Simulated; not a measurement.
## TiHClF4: molecular dynamics (part 1 of 3)

The run: molecular dynamics of TiHClF4. Method and program: RKS PBE0-D4/def2-SVP.

It belongs to a series of runs on one base structure; here: dynamics from the highest image of the converged band.

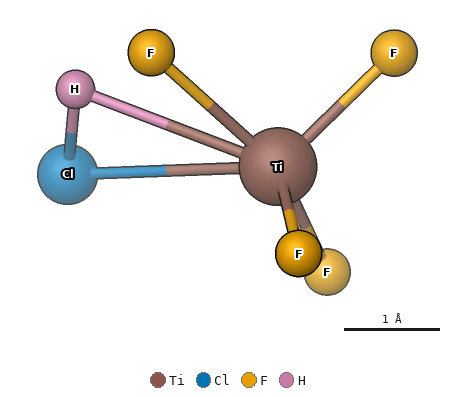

Fig. 1: The starting structure (ball-and-stick view, seen at a tilt). Sticks mark near contacts.

Input file
```yaml
crystal:
  periodic: [false, false, false]
  atoms:
    - { symbol: Ti, position_ang: [-0.309467, -0.008214, -0.041696] }
    - { symbol: Cl, position_ang: [0.013039, 0.061505, 2.517214] }
    - { symbol: F, position_ang: [1.415109, -0.037619, -0.042526] }
    - { symbol: F, position_ang: [-0.640155, 1.41272, -0.938228] }
    - { symbol: F, position_ang: [-0.659565, -1.383586, -1.001519] }
    - { symbol: F, position_ang: [-1.988207, -0.048861, 0.913602] }
    - { symbol: H, position_ang: [-1.342455, 0.004055, 2.000954] }
basis:
  gaussian: { orbitals: def2-SVP }
hamiltonian:
  xc: pbe0
  dispersion: d4
md:
  timestep: 0.5
  n_steps: 200
  ensemble: nve
  temperature: 300.0
  initial_velocities: maxwell_boltzmann
  seed: 9076
```

Run as:
```bash
dft run input.yaml --threads 4 --pin off --max-ram 5120MiB --backend cpu --events-out ev --progress --plain --runs-dir out
```

The program's output
```
Engine: dft, aarch64-unknown-linux-gnu
Functional definition: PBE0
  parameter a = 0.25
  parameter kappa = 0.804
  parameter beta = 0.06672455060314922
  exchange = (1 - a)*pbe_x(kappa = kappa, mu = beta*pi^2/3) + a*exact_x
  correlation = pbe_c(beta = beta)
1178 factors; integrals over basis functions are off by at most 2.9e-4 eV
mean field evaluation 1: about -46484.7361 eV, gradient 7.0e1 eV
mean field evaluation 2: about -46266.9486 eV, gradient 4.0e2 eV
mean field evaluation 4: about -46492.8793 eV, gradient 2.1e1 eV
mean field evaluation 8: about -46493.6168 eV, gradient 9.7e-2 eV
mean field evaluation 16: about -46493.6663 eV, gradient 9.7e-5 eV
mean field -46493.66630406 eV, -1708.6107221355 hartree, gradient 1.5e-5 eV, S^2 0.000000; 0 other end points of the search recorded, 0 dependent functions left out
the calculation of the forces begins
reference -46493.66638603 eV, -1708.6107251475 hartree; 38, 38 occupied and 72, 72 virtual orbitals, 1178 factors
md step     0: t =     0.00 fs  T =   300.0 K  F+E_penalty+E_count = -46493.80405673 eV  E_kin = 0.193890 eV  conserved = -46493.61016673 eV  (31 SCF iters)
these checks for a lower state are left out or cut short: starts, cluster_reference, orbital_swaps, neighbouring_geometries, increment
1178 factors; integrals over basis functions are off by at most 2.9e-4 eV
mean field -46493.66591733 eV, -1708.6107079231 hartree, gradient 9.9e-6 eV, S^2 0.000000; 0 other end points of the search recorded, 0 dependent functions left out
the calculation of the forces begins
reference -46493.66599919 eV, -1708.6107109314 hartree; 38, 38 occupied and 72, 72 virtual orbitals, 1178 factors
md step     1: t =     0.50 fs  T =   299.4 K  F+E_penalty+E_count = -46493.80368753 eV  E_kin = 0.193508 eV  conserved = -46493.61017995 eV  (36 SCF iters)
[... from here on the SCF iterations and repeated set-up lines of each step are left out, up to the last step ...]
md step     2: t =     1.00 fs  T =   297.2 K  F+E_penalty+E_count = -46493.80224105 eV  E_kin = 0.192050 eV  conserved = -46493.61019101 eV  (37 SCF iters)
md step     3: t =     1.50 fs  T =   293.1 K  F+E_penalty+E_count = -46493.79960402 eV  E_kin = 0.189406 eV  conserved = -46493.61019763 eV  (37 SCF iters)
md step     4: t =     2.00 fs  T =   287.1 K  F+E_penalty+E_count = -46493.79573774 eV  E_kin = 0.185541 eV  conserved = -46493.61019721 eV  (37 SCF iters)
md step     5: t =     2.50 fs  T =   279.3 K  F+E_penalty+E_count = -46493.79071644 eV  E_kin = 0.180529 eV  conserved = -46493.61018706 eV  (36 SCF iters)
md step     6: t =     3.00 fs  T =   270.1 K  F+E_penalty+E_count = -46493.78475979 eV  E_kin = 0.174593 eV  conserved = -46493.61016633 eV  (37 SCF iters)
md step     7: t =     3.50 fs  T =   260.1 K  F+E_penalty+E_count = -46493.77824257 eV  E_kin = 0.168106 eV  conserved = -46493.61013640 eV  (37 SCF iters)
md step     8: t =     4.00 fs  T =   250.0 K  F+E_penalty+E_count = -46493.77166979 eV  E_kin = 0.161568 eV  conserved = -46493.61010149 eV  (37 SCF iters)
md step     9: t =     4.50 fs  T =   240.7 K  F+E_penalty+E_count = -46493.76560892 eV  E_kin = 0.155540 eV  conserved = -46493.61006881 eV  (37 SCF iters)
md step    10: t =     5.00 fs  T =   232.9 K  F+E_penalty+E_count = -46493.76058255 eV  E_kin = 0.150537 eV  conserved = -46493.61004570 eV  (37 SCF iters)
md step    11: t =     5.50 fs  T =   227.3 K  F+E_penalty+E_count = -46493.75694936 eV  E_kin = 0.146910 eV  conserved = -46493.61003933 eV  (29 SCF iters)
md step    12: t =     6.00 fs  T =   224.0 K  F+E_penalty+E_count = -46493.75480250 eV  E_kin = 0.144750 eV  conserved = -46493.61005268 eV  (29 SCF iters)
md step    13: t =     6.50 fs  T =   222.6 K  F+E_penalty+E_count = -46493.75392721 eV  E_kin = 0.143843 eV  conserved = -46493.61008395 eV  (29 SCF iters)
md step    14: t =     7.00 fs  T =   222.4 K  F+E_penalty+E_count = -46493.75383449 eV  E_kin = 0.143709 eV  conserved = -46493.61012588 eV  (28 SCF iters)
md step    15: t =     7.50 fs  T =   222.3 K  F+E_penalty+E_count = -46493.75386905 eV  E_kin = 0.143700 eV  conserved = -46493.61016901 eV  (29 SCF iters)
md step    16: t =     8.00 fs  T =   221.5 K  F+E_penalty+E_count = -46493.75335675 eV  E_kin = 0.143153 eV  conserved = -46493.61020381 eV  (36 SCF iters)
md step    17: t =     8.50 fs  T =   219.0 K  F+E_penalty+E_count = -46493.75175227 eV  E_kin = 0.141529 eV  conserved = -46493.61022326 eV  (37 SCF iters)
md step    18: t =     9.00 fs  T =   214.3 K  F+E_penalty+E_count = -46493.74874937 eV  E_kin = 0.138525 eV  conserved = -46493.61022459 eV  (32 SCF iters)
md step    19: t =     9.50 fs  T =   207.5 K  F+E_penalty+E_count = -46493.74433057 eV  E_kin = 0.134123 eV  conserved = -46493.61020761 eV  (36 SCF iters)
md step    20: t =    10.00 fs  T =   199.0 K  F+E_penalty+E_count = -46493.73876133 eV  E_kin = 0.128585 eV  conserved = -46493.61017647 eV  (29 SCF iters)
md step    21: t =    10.50 fs  T =   189.4 K  F+E_penalty+E_count = -46493.73253205 eV  E_kin = 0.122396 eV  conserved = -46493.61013655 eV  (28 SCF iters)
md step    22: t =    11.00 fs  T =   179.8 K  F+E_penalty+E_count = -46493.72627346 eV  E_kin = 0.116179 eV  conserved = -46493.61009407 eV  (28 SCF iters)
md step    23: t =    11.50 fs  T =   171.1 K  F+E_penalty+E_count = -46493.72065928 eV  E_kin = 0.110604 eV  conserved = -46493.61005486 eV  (28 SCF iters)
md step    24: t =    12.00 fs  T =   164.5 K  F+E_penalty+E_count = -46493.71631164 eV  E_kin = 0.106287 eV  conserved = -46493.61002422 eV  (27 SCF iters)
md step    25: t =    12.50 fs  T =   160.5 K  F+E_penalty+E_count = -46493.71371658 eV  E_kin = 0.103710 eV  conserved = -46493.61000641 eV  (28 SCF iters)
md step    26: t =    13.00 fs  T =   159.6 K  F+E_penalty+E_count = -46493.71315598 eV  E_kin = 0.103151 eV  conserved = -46493.61000452 eV  (28 SCF iters)
md step    27: t =    13.50 fs  T =   161.9 K  F+E_penalty+E_count = -46493.71465896 eV  E_kin = 0.104639 eV  conserved = -46493.61002027 eV  (28 SCF iters)
md step    28: t =    14.00 fs  T =   167.0 K  F+E_penalty+E_count = -46493.71797725 eV  E_kin = 0.107924 eV  conserved = -46493.61005359 eV  (28 SCF iters)
md step    29: t =    14.50 fs  T =   174.0 K  F+E_penalty+E_count = -46493.72259033 eV  E_kin = 0.112488 eV  conserved = -46493.61010208 eV  (29 SCF iters)
md step    30: t =    15.00 fs  T =   181.9 K  F+E_penalty+E_count = -46493.72774893 eV  E_kin = 0.117589 eV  conserved = -46493.61016038 eV  (37 SCF iters)
md step    31: t =    15.50 fs  T =   189.3 K  F+E_penalty+E_count = -46493.73256555 eV  E_kin = 0.122346 eV  conserved = -46493.61021970 eV  (36 SCF iters)
md step    32: t =    16.00 fs  T =   194.8 K  F+E_penalty+E_count = -46493.73615686 eV  E_kin = 0.125889 eV  conserved = -46493.61026818 eV  (37 SCF iters)
md step    33: t =    16.50 fs  T =   197.3 K  F+E_penalty+E_count = -46493.73783072 eV  E_kin = 0.127538 eV  conserved = -46493.61029260 eV  (36 SCF iters)
md step    34: t =    17.00 fs  T =   196.5 K  F+E_penalty+E_count = -46493.73728799 eV  E_kin = 0.127006 eV  conserved = -46493.61028178 eV  (37 SCF iters)
md step    35: t =    17.50 fs  T =   192.7 K  F+E_penalty+E_count = -46493.73478350 eV  E_kin = 0.124551 eV  conserved = -46493.61023205 eV  (37 SCF iters)
md step    36: t =    18.00 fs  T =   187.2 K  F+E_penalty+E_count = -46493.73116824 eV  E_kin = 0.121016 eV  conserved = -46493.61015181 eV  (37 SCF iters)
md step    37: t =    18.50 fs  T =   182.1 K  F+E_penalty+E_count = -46493.72774710 eV  E_kin = 0.117685 eV  conserved = -46493.61006230 eV  (28 SCF iters)
md step    38: t =    19.00 fs  T =   179.4 K  F+E_penalty+E_count = -46493.72594277 eV  E_kin = 0.115950 eV  conserved = -46493.60999270 eV  (28 SCF iters)
md step    39: t =    19.50 fs  T =   180.8 K  F+E_penalty+E_count = -46493.72684841 eV  E_kin = 0.116880 eV  conserved = -46493.60996874 eV  (32 SCF iters)
md step    40: t =    20.00 fs  T =   187.0 K  F+E_penalty+E_count = -46493.73083638 eV  E_kin = 0.120835 eV  conserved = -46493.61000145 eV  (27 SCF iters)
md step    41: t =    20.50 fs  T =   197.0 K  F+E_penalty+E_count = -46493.73739436 eV  E_kin = 0.127314 eV  conserved = -46493.61008083 eV  (28 SCF iters)
md step    42: t =    21.00 fs  T =   209.0 K  F+E_penalty+E_count = -46493.74527417 eV  E_kin = 0.135092 eV  conserved = -46493.61018195 eV  (28 SCF iters)
md step    43: t =    21.50 fs  T =   220.7 K  F+E_penalty+E_count = -46493.75288325 eV  E_kin = 0.142610 eV  conserved = -46493.61027368 eV  (37 SCF iters)
md step    44: t =    22.00 fs  T =   229.7 K  F+E_penalty+E_count = -46493.75875947 eV  E_kin = 0.148427 eV  conserved = -46493.61033214 eV  (37 SCF iters)
md step    45: t =    22.50 fs  T =   234.6 K  F+E_penalty+E_count = -46493.76194608 eV  E_kin = 0.151599 eV  conserved = -46493.61034678 eV  (37 SCF iters)
md step    46: t =    23.00 fs  T =   234.9 K  F+E_penalty+E_count = -46493.76216758 eV  E_kin = 0.151848 eV  conserved = -46493.61032004 eV  (36 SCF iters)
md step    47: t =    23.50 fs  T =   231.4 K  F+E_penalty+E_count = -46493.75980217 eV  E_kin = 0.149539 eV  conserved = -46493.61026336 eV  (36 SCF iters)
md step    48: t =    24.00 fs  T =   225.2 K  F+E_penalty+E_count = -46493.75571112 eV  E_kin = 0.145519 eV  conserved = -46493.61019204 eV  (37 SCF iters)
md step    49: t =    24.50 fs  T =   218.0 K  F+E_penalty+E_count = -46493.75100372 eV  E_kin = 0.140883 eV  conserved = -46493.61012068 eV  (28 SCF iters)
md step    50: t =    25.00 fs  T =   211.6 K  F+E_penalty+E_count = -46493.74680310 eV  E_kin = 0.136742 eV  conserved = -46493.61006149 eV  (28 SCF iters)
md step    51: t =    25.50 fs  T =   207.4 K  F+E_penalty+E_count = -46493.74404796 eV  E_kin = 0.134025 eV  conserved = -46493.61002332 eV  (28 SCF iters)
md step    52: t =    26.00 fs  T =   206.3 K  F+E_penalty+E_count = -46493.74334589 eV  E_kin = 0.133334 eV  conserved = -46493.61001182 eV  (28 SCF iters)
md step    53: t =    26.50 fs  T =   208.7 K  F+E_penalty+E_count = -46493.74488003 eV  E_kin = 0.134851 eV  conserved = -46493.61002953 eV  (28 SCF iters)
md step    54: t =    27.00 fs  T =   214.0 K  F+E_penalty+E_count = -46493.74836949 eV  E_kin = 0.138294 eV  conserved = -46493.61007545 eV  (28 SCF iters)
md step    55: t =    27.50 fs  T =   221.2 K  F+E_penalty+E_count = -46493.75308898 eV  E_kin = 0.142944 eV  conserved = -46493.61014476 eV  (28 SCF iters)
md step    56: t =    28.00 fs  T =   228.6 K  F+E_penalty+E_count = -46493.75795665 eV  E_kin = 0.147729 eV  conserved = -46493.61022717 eV  (36 SCF iters)
md step    57: t =    28.50 fs  T =   234.3 K  F+E_penalty+E_count = -46493.76170511 eV  E_kin = 0.151398 eV  conserved = -46493.61030698 eV  (37 SCF iters)
md step    58: t =    29.00 fs  T =   236.4 K  F+E_penalty+E_count = -46493.76313689 eV  E_kin = 0.152773 eV  conserved = -46493.61036367 eV  (37 SCF iters)
md step    59: t =    29.50 fs  T =   233.7 K  F+E_penalty+E_count = -46493.76144331 eV  E_kin = 0.151066 eV  conserved = -46493.61037688 eV  (31 SCF iters)
md step    60: t =    30.00 fs  T =   226.2 K  F+E_penalty+E_count = -46493.75651564 eV  E_kin = 0.146183 eV  conserved = -46493.61033302 eV  (37 SCF iters)
md step    61: t =    30.50 fs  T =   214.9 K  F+E_penalty+E_count = -46493.74913465 eV  E_kin = 0.138900 eV  conserved = -46493.61023479 eV  (37 SCF iters)
md step    62: t =    31.00 fs  T =   202.4 K  F+E_penalty+E_count = -46493.74090476 eV  E_kin = 0.130798 eV  conserved = -46493.61010690 eV  (36 SCF iters)
md step    63: t =    31.50 fs  T =   191.7 K  F+E_penalty+E_count = -46493.73385851 eV  E_kin = 0.123867 eV  conserved = -46493.60999137 eV  (28 SCF iters)
md step    64: t =    32.00 fs  T =   185.5 K  F+E_penalty+E_count = -46493.72980646 eV  E_kin = 0.119874 eV  conserved = -46493.60993201 eV  (28 SCF iters)
md step    65: t =    32.50 fs  T =   185.2 K  F+E_penalty+E_count = -46493.72967288 eV  E_kin = 0.119720 eV  conserved = -46493.60995308 eV  (28 SCF iters)
md step    66: t =    33.00 fs  T =   190.4 K  F+E_penalty+E_count = -46493.73312997 eV  E_kin = 0.123083 eV  conserved = -46493.61004665 eV  (28 SCF iters)
md step    67: t =    33.50 fs  T =   198.9 K  F+E_penalty+E_count = -46493.73872082 eV  E_kin = 0.128545 eV  conserved = -46493.61017616 eV  (27 SCF iters)
md step    68: t =    34.00 fs  T =   207.5 K  F+E_penalty+E_count = -46493.74441533 eV  E_kin = 0.134120 eV  conserved = -46493.61029486 eV  (36 SCF iters)
md step    69: t =    34.50 fs  T =   213.5 K  F+E_penalty+E_count = -46493.74832880 eV  E_kin = 0.137963 eV  conserved = -46493.61036576 eV  (37 SCF iters)
md step    70: t =    35.00 fs  T =   215.0 K  F+E_penalty+E_count = -46493.74929870 eV  E_kin = 0.138925 eV  conserved = -46493.61037373 eV  (36 SCF iters)
md step    71: t =    35.50 fs  T =   211.7 K  F+E_penalty+E_count = -46493.74713793 eV  E_kin = 0.136813 eV  conserved = -46493.61032478 eV  (36 SCF iters)
md step    72: t =    36.00 fs  T =   204.7 K  F+E_penalty+E_count = -46493.74256074 eV  E_kin = 0.132322 eV  conserved = -46493.61023829 eV  (37 SCF iters)
md step    73: t =    36.50 fs  T =   196.1 K  F+E_penalty+E_count = -46493.73689055 eV  E_kin = 0.126752 eV  conserved = -46493.61013817 eV  (28 SCF iters)
md step    74: t =    37.00 fs  T =   188.2 K  F+E_penalty+E_count = -46493.73168553 eV  E_kin = 0.121638 eV  conserved = -46493.61004706 eV  (28 SCF iters)
md step    75: t =    37.50 fs  T =   183.2 K  F+E_penalty+E_count = -46493.72838217 eV  E_kin = 0.118401 eV  conserved = -46493.60998159 eV  (28 SCF iters)
md step    76: t =    38.00 fs  T =   182.7 K  F+E_penalty+E_count = -46493.72801715 eV  E_kin = 0.118064 eV  conserved = -46493.60995313 eV  (27 SCF iters)
md step    77: t =    38.50 fs  T =   187.3 K  F+E_penalty+E_count = -46493.73105192 eV  E_kin = 0.121074 eV  conserved = -46493.60997757 eV  (28 SCF iters)
md step    78: t =    39.00 fs  T =   196.8 K  F+E_penalty+E_count = -46493.73724368 eV  E_kin = 0.127211 eV  conserved = -46493.61003310 eV  (27 SCF iters)
md step    79: t =    39.50 fs  T =   209.8 K  F+E_penalty+E_count = -46493.74572383 eV  E_kin = 0.135601 eV  conserved = -46493.61012261 eV  (31 SCF iters)
md step    80: t =    40.00 fs  T =   224.1 K  F+E_penalty+E_count = -46493.75508507 eV  E_kin = 0.144854 eV  conserved = -46493.61023134 eV  (36 SCF iters)
md step    81: t =    40.50 fs  T =   237.2 K  F+E_penalty+E_count = -46493.76364390 eV  E_kin = 0.153308 eV  conserved = -46493.61033545 eV  (36 SCF iters)
md step    82: t =    41.00 fs  T =   246.7 K  F+E_penalty+E_count = -46493.76981831 eV  E_kin = 0.159412 eV  conserved = -46493.61040644 eV  (36 SCF iters)
md step    83: t =    41.50 fs  T =   250.9 K  F+E_penalty+E_count = -46493.77257755 eV  E_kin = 0.162161 eV  conserved = -46493.61041664 eV  (36 SCF iters)
md step    84: t =    42.00 fs  T =   249.9 K  F+E_penalty+E_count = -46493.77185539 eV  E_kin = 0.161503 eV  conserved = -46493.61035208 eV  (36 SCF iters)
md step    85: t =    42.50 fs  T =   245.3 K  F+E_penalty+E_count = -46493.76874443 eV  E_kin = 0.158521 eV  conserved = -46493.61022373 eV  (37 SCF iters)
md step    86: t =    43.00 fs  T =   240.2 K  F+E_penalty+E_count = -46493.76529844 eV  E_kin = 0.155226 eV  conserved = -46493.61007241 eV  (37 SCF iters)
md step    87: t =    43.50 fs  T =   238.2 K  F+E_penalty+E_count = -46493.76388970 eV  E_kin = 0.153933 eV  conserved = -46493.60995697 eV  (27 SCF iters)
md step    88: t =    44.00 fs  T =   242.0 K  F+E_penalty+E_count = -46493.76630808 eV  E_kin = 0.156380 eV  conserved = -46493.60992779 eV  (28 SCF iters)
md step    89: t =    44.50 fs  T =   252.2 K  F+E_penalty+E_count = -46493.77300047 eV  E_kin = 0.163001 eV  conserved = -46493.60999996 eV  (28 SCF iters)
md step    90: t =    45.00 fs  T =   267.2 K  F+E_penalty+E_count = -46493.78284766 eV  E_kin = 0.172704 eV  conserved = -46493.61014403 eV  (28 SCF iters)
md step    91: t =    45.50 fs  T =   283.6 K  F+E_penalty+E_count = -46493.79360893 eV  E_kin = 0.183306 eV  conserved = -46493.61030245 eV  (36 SCF iters)
md step    92: t =    46.00 fs  T =   297.7 K  F+E_penalty+E_count = -46493.80279623 eV  E_kin = 0.192377 eV  conserved = -46493.61041877 eV  (37 SCF iters)
md step    93: t =    46.50 fs  T =   306.5 K  F+E_penalty+E_count = -46493.80854665 eV  E_kin = 0.198086 eV  conserved = -46493.61046048 eV  (37 SCF iters)
md step    94: t =    47.00 fs  T =   309.0 K  F+E_penalty+E_count = -46493.81014209 eV  E_kin = 0.199717 eV  conserved = -46493.61042548 eV  (36 SCF iters)
md step    95: t =    47.50 fs  T =   305.9 K  F+E_penalty+E_count = -46493.80806635 eV  E_kin = 0.197732 eV  conserved = -46493.61033444 eV  (36 SCF iters)
md step    96: t =    48.00 fs  T =   299.4 K  F+E_penalty+E_count = -46493.80370285 eV  E_kin = 0.193485 eV  conserved = -46493.61021801 eV  (36 SCF iters)
md step    97: t =    48.50 fs  T =   292.1 K  F+E_penalty+E_count = -46493.79886195 eV  E_kin = 0.188756 eV  conserved = -46493.61010616 eV  (28 SCF iters)
md step    98: t =    49.00 fs  T =   286.7 K  F+E_penalty+E_count = -46493.79530377 eV  E_kin = 0.185281 eV  conserved = -46493.61002235 eV  (30 SCF iters)
md step    99: t =    49.50 fs  T =   285.3 K  F+E_penalty+E_count = -46493.79436392 eV  E_kin = 0.184373 eV  conserved = -46493.60999135 eV  (28 SCF iters)
md step   100: t =    50.00 fs  T =   288.8 K  F+E_penalty+E_count = -46493.79666277 eV  E_kin = 0.186661 eV  conserved = -46493.61000152 eV  (27 SCF iters)
md step   101: t =    50.50 fs  T =   297.1 K  F+E_penalty+E_count = -46493.80204610 eV  E_kin = 0.191985 eV  conserved = -46493.61006074 eV  (28 SCF iters)
md step   102: t =    51.00 fs  T =   308.5 K  F+E_penalty+E_count = -46493.80957161 eV  E_kin = 0.199412 eV  conserved = -46493.61015992 eV  (27 SCF iters)
md step   103: t =    51.50 fs  T =   320.9 K  F+E_penalty+E_count = -46493.81768058 eV  E_kin = 0.207402 eV  conserved = -46493.61027873 eV  (37 SCF iters)
md step   104: t =    52.00 fs  T =   331.3 K  F+E_penalty+E_count = -46493.82451607 eV  E_kin = 0.214126 eV  conserved = -46493.61038989 eV  (36 SCF iters)
md step   105: t =    52.50 fs  T =   337.2 K  F+E_penalty+E_count = -46493.82837072 eV  E_kin = 0.217911 eV  conserved = -46493.61046003 eV  (37 SCF iters)
md step   106: t =    53.00 fs  T =   336.9 K  F+E_penalty+E_count = -46493.82820935 eV  E_kin = 0.217750 eV  conserved = -46493.61045927 eV  (37 SCF iters)
md step   107: t =    53.50 fs  T =   330.7 K  F+E_penalty+E_count = -46493.82411978 eV  E_kin = 0.213745 eV  conserved = -46493.61037482 eV  (37 SCF iters)
md step   108: t =    54.00 fs  T =   320.7 K  F+E_penalty+E_count = -46493.81748507 eV  E_kin = 0.207261 eV  conserved = -46493.61022409 eV  (37 SCF iters)
md step   109: t =    54.50 fs  T =   310.4 K  F+E_penalty+E_count = -46493.81068848 eV  E_kin = 0.200631 eV  conserved = -46493.61005701 eV  (36 SCF iters)
```

Time and hardware: the PBE0-D4/def2-SVP dynamics run behind this (7 atoms in its input) needed 7.2 min of wall time on 4 threads of Arm Neoverse V1, with a peak memory of 0.29 GiB. The host was shared with other jobs. The program was a development build.
